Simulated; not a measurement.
# The band structure of 1T-SiS₂ monolayer in an electric field

1T-SiS₂ monolayer, a = 3.272 Å in the plane. A PBE calculation by the program (a plane-wave cutoff of 420 eV and 18 × 18 × 1 k-points). The field stands at right angles to the layer. Each panel has its zero at its own valence-band top.

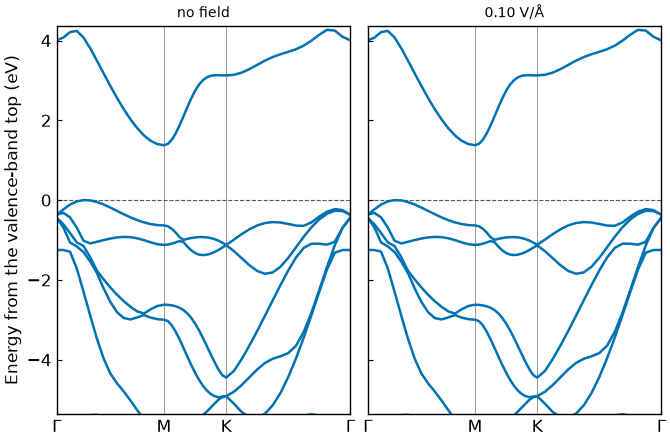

| field | gap on the path (eV) | smallest vertical gap (eV) | valence top | conduction bottom |
| --- | --- | --- | --- | --- |
| no field | 1.38 | 2.01 | between Γ and M (about 25 % of the way from Γ) | M |
| 0.10 V/Å | 1.38 | 2.01 | between Γ and M (about 25 % of the way from Γ) | M |

The gap on this path changes by less than 0.01 eV. Gaps from PBE tend to fall short of measured ones, often by a third or more.

Run times and hardware (PBE-D3(BJ), SiS2, 3 atoms, k-mesh 18×18×1, cutoff 420 eV), all on 2 threads of Arm Neoverse V2, shared host:

| run | wall time |
| --- | --- |
| SCF, bands and DOS | 7.5 s |
| SCF and bands | 7.4 s |
